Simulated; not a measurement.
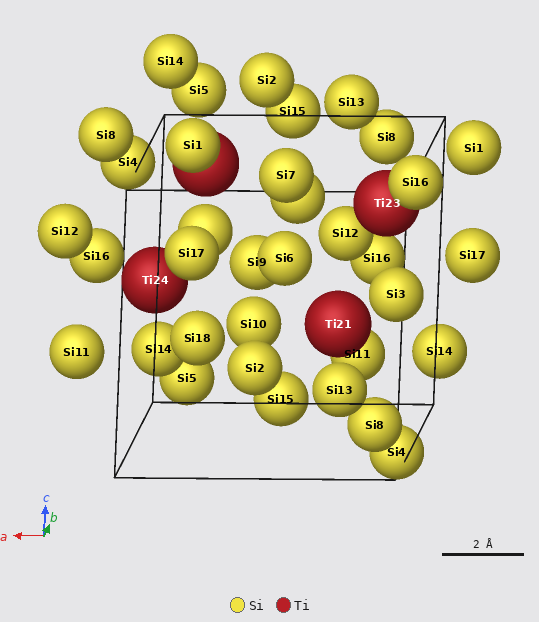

The structure as given in the input (spheres-only view of the cell of the calculation, seen at an oblique angle; bonded neighbours outside the cell are drawn too; atoms are numbered from 1 in the order of the input). An atom can appear more than once, as a periodic image.

## TiSi5: geometry relaxation (part 1 of 3)

- system: TiSi5 (disordered cell, 24 atoms in the cell)
- method: DFT PBE, scalar-relativistic, plane waves, PAW, no spin polarisation

It belongs to a series of runs on one base structure; here: the last frame of the dynamics, relaxed further on a centred mesh. Figures and captions count atoms from 1; the log counts them from 0 in places.

Log
```
Engine: dft, x86_64-unknown-linux-gnu
Pseudopotentials: kind: paw
Pseudopotential: Si, paw, valence charge 4, recommended cutoff 420 eV (normal), Si.paw
Pseudopotential: Ti, paw, valence charge 12, recommended cutoff 420 eV (normal), Ti.paw
Functional definition: PBE
  parameter kappa = 0.804
  parameter beta = 0.06672455060314922
  exchange = pbe_x(kappa = kappa, mu = beta*pi^2/3)
  correlation = pbe_c(beta = beta)
Crystal: 24 atoms, lattice volume = 374.634 Å³
Basis set: ecut = 420 eV, 7341 PW (Γ), exchange–correlation on 96×100×100 points (8 copies of the dense FFT grid, shifted against one another)
Bands: 88, of which v1, the nominal top of the filled ones, is band 64 counted from 1 (63 counted from 0)
Symmetry: 1 space group operations
k-points: 14 of 27 (time reversal used)
Non-local potential: Si, projectors of the file, l = 0: 2, l = 1: 2, l = 2: 2
Non-local potential: Ti, projectors of the file, l = 0: 3, l = 1: 2, l = 2: 3, l = 3: 1
PAW form: soft (Blöchl's): semilocal exchange-correlation on the pseudo side does not see the compensation charge
PAW one-centre angular grid: Si, 110 points (default); XC on 64 Gauss nodes
PAW one-centre angular grid: Ti, 590 points (default); XC on 64 Gauss nodes
Initial density: superposition of atomic densities (neutral atoms: chi_scale 0, normalization atom), corrected by the library's trained network
Initial wavefunctions: pseudopotential atomic-orbital guess
Functional: x = pbe(κ = 0.804, μ = 0.2195149727645171), c = pbe(β = 0.06672455060314922)
SCF iter   1: F=—  HF=-22714.348548 eV  |F-HF|=—  |Δ(HF+E_count)|=         —  Δρ=4.80e-3  dr2=1.78e-1  ethr=1.77e-3  ⟨swp⟩=6.9  Hψ=5873  notcnv=0
preconditioner: auto → Kerker (q_TF=auto, 2.281 Å⁻¹)  [metal: Δε(μ)=0.023 eV  Ē_g=6.816 eV  σ=0.100 eV  W_gap=0.13  n_scr=80 (ndim 8)  ℏωp=18.8 eV  f_vac=0.000  D(μ)=9.15/eV (n_scr^D=62)]
SCF iter   2: F=—  HF=-22714.335414 eV  |F-HF|=—  |Δ(HF+E_count)|=   1.31e-2  Δρ=2.64e-3  dr2=6.09e-2  ethr=1.39e-4  ⟨swp⟩=1.0  Hψ=1428  notcnv=0
SCF iter   3: F=—  HF=-22714.328138 eV  |F-HF|=—  |Δ(HF+E_count)|=   7.28e-3  Δρ=5.30e-4  dr2=1.96e-3  ethr=4.76e-5  ⟨swp⟩=2.2  Hψ=1375  notcnv=0
SCF iter   4: F=—  HF=-22714.327965 eV  |F-HF|=—  |Δ(HF+E_count)|=   1.73e-4  Δρ=1.88e-4  dr2=2.25e-4  ethr=1.53e-6  ⟨swp⟩=2.4  Hψ=1598  notcnv=0
SCF iter   5: F=—  HF=-22714.327951 eV  |F-HF|=—  |Δ(HF+E_count)|=   1.34e-5  Δρ=4.04e-5  dr2=1.11e-5  ethr=1.76e-7  ⟨swp⟩=2.6  Hψ=1680  notcnv=0
SCF iter   6: F=—  HF=-22714.327797 eV  |F-HF|=—  |Δ(HF+E_count)|=   1.54e-4  Δρ=1.68e-5  dr2=2.07e-6  ethr=8.67e-9  ⟨swp⟩=2.5  Hψ=1878  notcnv=0
SCF iter   7: F=-22714.327797 eV  HF=-22714.327797 eV  |F-HF|=9.42e-9  |Δ(HF+E_count)|=   5.53e-8  Δρ=3.59e-6  dr2=7.83e-8  ethr=7.81e-11  ⟨swp⟩=10.6  Hψ=6576  notcnv=0
SCF 1 converged in 7 iterations: F = -22714.327797 eV  dr2 = 7.83e-8
  greatest PAW one-centre occupation: 0.999 electrons in one spin orbital (limit 2), on the Ti atom at site 20 (counted from 0), in its partial waves of l = 0
relax step   1: F+E_penalty+E_count = -22714.32779688 eV  Δ(F+E_penalty+E_count) = +0.000e0 eV  max|allowed force component| = 3.457e-1 eV/Å  Δτ_max = 0.0000 Å  P = +0.054 GPa  Ω = 374.634 Å³  (7 SCF iters, dr2 threshold 1.00e-7 eV, accepted)
Crystal: 24 atoms, lattice volume = 374.415 Å³
Basis set: ecut = 420 eV, 7323 PW (Γ), exchange–correlation on 96×100×100 points (8 copies of the dense FFT grid, shifted against one another)
Initial density: handed on by an earlier stage of this run
Initial wavefunctions: those handed on with the density
iter 1 solved again at ethr=5.07e-5 eV; its pass at ethr=3.10e-3 eV (dr2=6.50e-2 eV) is discarded
SCF iter   1: F=—  HF=-22714.405537 eV  |F-HF|=—  |Δ(HF+E_count)|=         —  Δρ=2.31e-3  dr2=6.51e-2  ethr=5.07e-5  ⟨swp⟩=1.0  Hψ=6004  notcnv=0
preconditioner: auto → Kerker (q_TF=auto, 2.281 Å⁻¹)  [metal: Δε(μ)=0.031 eV  Ē_g=6.817 eV  σ=0.100 eV  W_gap=0.17  n_scr=80 (ndim 8)  ℏωp=18.8 eV  f_vac=0.000  D(μ)=8.95/eV (n_scr^D=60)]
SCF iter   2: F=—  HF=-22714.398581 eV  |F-HF|=—  |Δ(HF+E_count)|=   6.96e-3  Δρ=1.30e-3  dr2=2.25e-2  ethr=5.07e-5  ⟨swp⟩=1.0  Hψ=1232  notcnv=0
SCF iter   3: F=—  HF=-22714.394832 eV  |F-HF|=—  |Δ(HF+E_count)|=   3.75e-3  Δρ=1.46e-4  dr2=1.71e-4  ethr=1.76e-5  ⟨swp⟩=2.2  Hψ=1555  notcnv=0
SCF iter   4: F=—  HF=-22714.394706 eV  |F-HF|=—  |Δ(HF+E_count)|=   1.26e-4  Δρ=4.45e-5  dr2=9.62e-6  ethr=1.34e-7  ⟨swp⟩=2.6  Hψ=1899  notcnv=0
iter 5 did not close the SCF: its close was put off for the readings that it lacked (scf_convergence_deferred on its scf_iter line)
SCF iter   5: F=-22714.394704 eV  HF=-22714.394705 eV  |F-HF|=3.84e-7  |Δ(HF+E_count)|=   1.10e-6  Δρ=1.07e-5  dr2=6.66e-7  ethr=7.51e-9  ⟨swp⟩=2.0  Hψ=2071  notcnv=0
SCF iter   6: F=-22714.394705 eV  HF=-22714.394705 eV  |F-HF|=1.35e-8  |Δ(HF+E_count)|=   6.53e-8  Δρ=2.97e-6  dr2=4.33e-8  ethr=5.20e-10  ⟨swp⟩=5.4  Hψ=5488  notcnv=0
SCF 2 converged in 6 iterations: F = -22714.394705 eV  dr2 = 4.33e-8
relax step   2: F+E_penalty+E_count = -22714.39470477 eV  Δ(F+E_penalty+E_count) = -6.691e-2 eV  max|allowed force component| = 1.604e-1 eV/Å  Δτ_max = 0.0383 Å  P = +0.016 GPa  Ω = 374.415 Å³  energy of the carried Pulay correction = +3.457e-5 eV  (6 SCF iters, dr2 threshold 2.40e-6 eV, accepted)
Crystal: 24 atoms, lattice volume = 373.572 Å³
Basis set: ecut = 420 eV, 7297 PW (Γ), exchange–correlation on 96×100×100 points (8 copies of the dense FFT grid, shifted against one another)
iter 1 solved again at ethr=3.63e-5 eV; its pass at ethr=3.10e-3 eV (dr2=4.65e-2 eV) is discarded
SCF iter   1: F=—  HF=-22714.438226 eV  |F-HF|=—  |Δ(HF+E_count)|=         —  Δρ=2.43e-3  dr2=4.66e-2  ethr=3.63e-5  ⟨swp⟩=1.0  Hψ=6022  notcnv=0
preconditioner: auto → Kerker (q_TF=auto, 2.282 Å⁻¹)  [metal: Δε(μ)=0.043 eV  Ē_g=6.820 eV  σ=0.100 eV  W_gap=0.23  n_scr=80 (ndim 8)  ℏωp=18.8 eV  f_vac=0.000  D(μ)=8.10/eV (n_scr^D=48)]
SCF iter   2: F=—  HF=-22714.432853 eV  |F-HF|=—  |Δ(HF+E_count)|=   5.37e-3  Δρ=1.41e-3  dr2=1.62e-2  ethr=3.63e-5  ⟨swp⟩=1.0  Hψ=1232  notcnv=0
SCF iter   3: F=—  HF=-22714.430034 eV  |F-HF|=—  |Δ(HF+E_count)|=   2.82e-3  Δρ=1.35e-4  dr2=9.48e-5  ethr=1.26e-5  ⟨swp⟩=2.2  Hψ=1583  notcnv=0
SCF iter   4: F=—  HF=-22714.429948 eV  |F-HF|=—  |Δ(HF+E_count)|=   8.62e-5  Δρ=4.33e-5  dr2=8.03e-6  ethr=7.41e-8  ⟨swp⟩=2.4  Hψ=1881  notcnv=0
iter 5 did not close the SCF: its close was put off for the readings that it lacked (scf_convergence_deferred on its scf_iter line)
SCF iter   5: F=-22714.429947 eV  HF=-22714.429947 eV  |F-HF|=2.45e-7  |Δ(HF+E_count)|=   4.80e-7  Δρ=9.49e-6  dr2=4.65e-7  ethr=6.27e-9  ⟨swp⟩=2.2  Hψ=2044  notcnv=0
SCF iter   6: F=-22714.429947 eV  HF=-22714.429947 eV  |F-HF|=1.60e-8  |Δ(HF+E_count)|=   5.03e-8  Δρ=2.93e-6  dr2=5.53e-8  ethr=3.63e-10  ⟨swp⟩=5.1  Hψ=5290  notcnv=0
SCF 3 converged in 6 iterations: F = -22714.429947 eV  dr2 = 5.53e-8
relax step   3: F+E_penalty+E_count = -22714.42994697 eV  Δ(F+E_penalty+E_count) = -3.524e-2 eV  max|allowed force component| = 7.032e-2 eV/Å  Δτ_max = 0.0514 Å  P = +0.098 GPa  Ω = 373.572 Å³  energy of the carried Pulay correction = +1.681e-4 eV  (6 SCF iters, dr2 threshold 1.61e-6 eV, accepted)
Crystal: 24 atoms, lattice volume = 374.892 Å³
Basis set: ecut = 420 eV, 7329 PW (Γ), exchange–correlation on 96×100×100 points (8 copies of the dense FFT grid, shifted against one another)
iter 1 solved again at ethr=2.45e-4 eV; its pass at ethr=3.10e-3 eV (dr2=3.13e-1 eV) is discarded
SCF iter   1: F=—  HF=-22714.351581 eV  |F-HF|=—  |Δ(HF+E_count)|=         —  Δρ=7.77e-3  dr2=3.20e-1  ethr=2.45e-4  ⟨swp⟩=1.0  Hψ=6814  notcnv=0
preconditioner: auto → Kerker (q_TF=auto, 2.281 Å⁻¹)  [metal: Δε(μ)=0.035 eV  Ē_g=6.800 eV  σ=0.100 eV  W_gap=0.19  n_scr=80 (ndim 8)  ℏωp=18.8 eV  f_vac=0.000  D(μ)=8.77/eV (n_scr^D=58)]
SCF iter   2: F=—  HF=-22714.316968 eV  |F-HF|=—  |Δ(HF+E_count)|=   3.46e-2  Δρ=4.60e-3  dr2=1.12e-1  ethr=2.45e-4  ⟨swp⟩=1.0  Hψ=1232  notcnv=0
SCF iter   3: F=—  HF=-22714.298735 eV  |F-HF|=—  |Δ(HF+E_count)|=   1.82e-2  Δρ=3.97e-4  dr2=6.60e-4  ethr=8.79e-5  ⟨swp⟩=2.4  Hψ=1706  notcnv=0
SCF iter   4: F=—  HF=-22714.298827 eV  |F-HF|=—  |Δ(HF+E_count)|=   9.26e-5  Δρ=9.93e-5  dr2=4.96e-5  ethr=5.15e-7  ⟨swp⟩=2.3  Hψ=1909  notcnv=0
SCF iter   5: F=—  HF=-22714.298499 eV  |F-HF|=—  |Δ(HF+E_count)|=   3.28e-4  Δρ=2.47e-5  dr2=3.72e-6  ethr=3.88e-8  ⟨swp⟩=2.6  Hψ=2138  notcnv=0
SCF iter   6: F=—  HF=-22714.298499 eV  |F-HF|=—  |Δ(HF+E_count)|=   4.09e-8  Δρ=8.37e-6  dr2=4.95e-7  ethr=2.41e-10  ⟨swp⟩=9.6  Hψ=5889  notcnv=0
SCF iter   7: F=-22714.298499 eV  HF=-22714.298499 eV  |F-HF|=1.51e-8  |Δ(HF+E_count)|=   2.22e-8  Δρ=2.58e-6  dr2=5.22e-8  ethr=2.41e-10  ⟨swp⟩=4.0  Hψ=3933  notcnv=0
SCF 4 converged in 7 iterations: F = -22714.298499 eV  dr2 = 5.22e-8
relax step   4: F+E_penalty+E_count = -22714.29849929 eV  Δ(F+E_penalty+E_count) = +1.314e-1 eV  max|allowed force component| = 3.270e-1 eV/Å  Δτ_max = 0.2000 Å  P = +0.060 GPa  Ω = 374.892 Å³  energy of the carried Pulay correction = -4.068e-5 eV  (7 SCF iters, dr2 threshold 3.09e-7 eV, rejected (line search))
Crystal: 24 atoms, lattice volume = 374.043 Å³
Basis set: ecut = 420 eV, 7311 PW (Γ), exchange–correlation on 96×100×100 points (8 copies of the dense FFT grid, shifted against one another)
iter 1 solved again at ethr=1.80e-4 eV; its pass at ethr=3.10e-3 eV (dr2=2.30e-1 eV) is discarded
SCF iter   1: F=—  HF=-22714.474905 eV  |F-HF|=—  |Δ(HF+E_count)|=         —  Δρ=6.23e-3  dr2=2.10e-1  ethr=1.80e-4  ⟨swp⟩=1.0  Hψ=6464  notcnv=0
preconditioner: auto → Kerker (q_TF=auto, 2.282 Å⁻¹)  [metal: Δε(μ)=0.046 eV  Ē_g=6.812 eV  σ=0.100 eV  W_gap=0.24  n_scr=80 (ndim 8)  ℏωp=18.8 eV  f_vac=0.000  D(μ)=8.17/eV (n_scr^D=48)]
SCF iter   2: F=—  HF=-22714.451807 eV  |F-HF|=—  |Δ(HF+E_count)|=   2.31e-2  Δρ=3.69e-3  dr2=7.44e-2  ethr=1.64e-4  ⟨swp⟩=1.0  Hψ=1232  notcnv=0
SCF iter   3: F=—  HF=-22714.439233 eV  |F-HF|=—  |Δ(HF+E_count)|=   1.26e-2  Δρ=3.10e-4  dr2=3.95e-4  ethr=5.81e-5  ⟨swp⟩=2.1  Hψ=1592  notcnv=0
SCF iter   4: F=—  HF=-22714.439305 eV  |F-HF|=—  |Δ(HF+E_count)|=   7.21e-5  Δρ=8.50e-5  dr2=3.42e-5  ethr=3.09e-7  ⟨swp⟩=2.3  Hψ=1915  notcnv=0
SCF iter   5: F=—  HF=-22714.439352 eV  |F-HF|=—  |Δ(HF+E_count)|=   4.70e-5  Δρ=1.99e-5  dr2=2.61e-6  ethr=2.67e-8  ⟨swp⟩=2.3  Hψ=2029  notcnv=0
SCF iter   6: F=—  HF=-22714.439163 eV  |F-HF|=—  |Δ(HF+E_count)|=   1.90e-4  Δρ=7.05e-6  dr2=3.42e-7  ethr=2.04e-9  ⟨swp⟩=2.6  Hψ=2192  notcnv=0
SCF iter   7: F=—  HF=-22714.439163 eV  |F-HF|=—  |Δ(HF+E_count)|=   2.83e-8  Δρ=2.18e-6  dr2=3.54e-8  ethr=2.67e-10  ⟨swp⟩=2.0  Hψ=2052  notcnv=0
SCF iter   8: F=-22714.439163 eV  HF=-22714.439163 eV  |F-HF|=4.15e-10  |Δ(HF+E_count)|=   3.31e-9  Δρ=6.04e-7  dr2=2.60e-9  ethr=6.75e-12  ⟨swp⟩=8.1  Hψ=5036  notcnv=0
SCF 5 converged in 8 iterations: F = -22714.439163 eV  dr2 = 2.60e-9
relax step   5: F+E_penalty+E_count = -22714.43916268 eV  Δ(F+E_penalty+E_count) = -9.216e-3 eV  max|allowed force component| = 2.924e-2 eV/Å  Δτ_max = 0.0370 Å  P = -0.037 GPa  Ω = 374.043 Å³  energy of the carried Pulay correction = +9.347e-5 eV  (8 SCF iters, accepted)
Initial wavefunctions: pseudopotential atomic-orbital guess (no wavefunctions were taken with the density)
iter 1 solved again at ethr=1.43e-6 eV; its pass at ethr=3.10e-3 eV (dr2=1.82e-3 eV) is discarded
SCF iter   1: F=—  HF=-22714.439425 eV  |F-HF|=—  |Δ(HF+E_count)|=         —  Δρ=5.51e-5  dr2=3.50e-7  ethr=1.43e-6  ⟨swp⟩=3.0  Hψ=8565  notcnv=0
eigensolver tolerance schedule: the retry pair's looser diagonalisation over-reported the residual by 5207.76 of it (diagonalisation noise at an unbounded share of the residual, at the tolerance the schedule requests for it); recorded, not acted on — ethr = c·dr2/N_el stays at c = 1.0e-1
preconditioner: auto → Kerker (q_TF=auto, 2.282 Å⁻¹)  [metal: Δε(μ)=0.005 eV  Ē_g=6.810 eV  σ=0.100 eV  W_gap=0.03  n_scr=80 (ndim 8)  ℏωp=18.8 eV  f_vac=0.000  D(μ)=8.17/eV (n_scr^D=48)]
SCF iter   2: F=—  HF=-22714.439228 eV  |F-HF|=—  |Δ(HF+E_count)|=   1.96e-4  Δρ=2.79e-5  dr2=8.48e-8  ethr=2.74e-10  ⟨swp⟩=3.6  Hψ=2775  notcnv=0
iter 3 did not close the SCF: its close was put off for the readings that it lacked (scf_convergence_deferred on its scf_iter line)
SCF iter   3: F=-22714.439240 eV  HF=-22714.439240 eV  |F-HF|=2.18e-7  |Δ(HF+E_count)|=   1.14e-5  Δρ=3.90e-6  dr2=2.21e-9  ethr=6.63e-11  ⟨swp⟩=2.0  Hψ=2018  notcnv=0
iter 4 did not close the SCF: its close was put off for the readings that it lacked (scf_convergence_deferred on its scf_iter line)
SCF iter   4: F=-22714.439240 eV  HF=-22714.439240 eV  |F-HF|=0.00e0  |Δ(HF+E_count)|=   2.18e-7  Δρ=3.20e-7  dr2=3.08e-10  ethr=1.73e-12  ⟨swp⟩=2.0  Hψ=2084  notcnv=0
iter 5 did not close the SCF: its close was put off for the readings that it lacked (scf_convergence_deferred on its scf_iter line)
SCF iter   5: F=-22714.439240 eV  HF=-22714.439240 eV  |F-HF|=0.00e0  |Δ(HF+E_count)|=  8.00e-11  Δρ=1.05e-7  dr2=4.88e-11  ethr=1.00e-12  ⟨swp⟩=1.0  Hψ=1232  notcnv=0
iter 6 did not close the SCF: its close was put off for the readings that it lacked (scf_convergence_deferred on its scf_iter line)
SCF iter   6: F=-22714.439240 eV  HF=-22714.439240 eV  |F-HF|=0.00e0  |Δ(HF+E_count)|=  1.46e-11  Δρ=2.35e-8  dr2=4.14e-12  ethr=1.00e-12  ⟨swp⟩=1.0  Hψ=1232  notcnv=0
SCF iter   7: F=-22714.439240 eV  HF=-22714.439240 eV  |F-HF|=0.00e0  |Δ(HF+E_count)|=    0.00e0  Δρ=6.07e-9  dr2=2.37e-13  ethr=1.00e-12  ⟨swp⟩=2.6  Hψ=3146  notcnv=0
SCF 6 converged in 7 iterations: F = -22714.439240 eV  dr2 = 2.37e-13
relax step   6: F+E_penalty+E_count = -22714.43924010 eV  Δ(F+E_penalty+E_count) = -7.742e-5 eV  max|allowed force component| = 2.930e-2 eV/Å  Δτ_max = 0.0000 Å  P = -0.037 GPa  Ω = 374.043 Å³  stress off target by 1.04e-1 GPa  SCF on the basis re-selected at this cell (its energy is not comparable with the rows above)  (7 SCF iters)
```

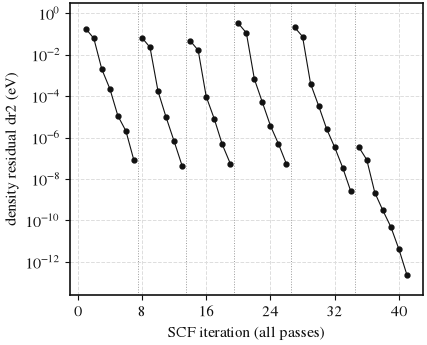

Convergence of the self-consistent field: density residual dr2 against the SCF iteration. The dotted lines part the SCF passes of the relaxation: geometry steps, rejected trials and re-solves on a re-selected basis. The 6 passes take 6 to 8 iterations each, 41 in all.

Run time: the PBE cell relaxation behind this (24 atoms in its input) needed 3.1 min on 2 threads of Intel Xeon at 2.7 GHz, with a peak memory of 0.94 GiB. Launch command: `dft run input.yaml --threads 2 --pin off --max-ram 5120MiB --backend cpu --events-out ev --progress --plain --runs-dir out`. The host was shared, and the program was a development build.
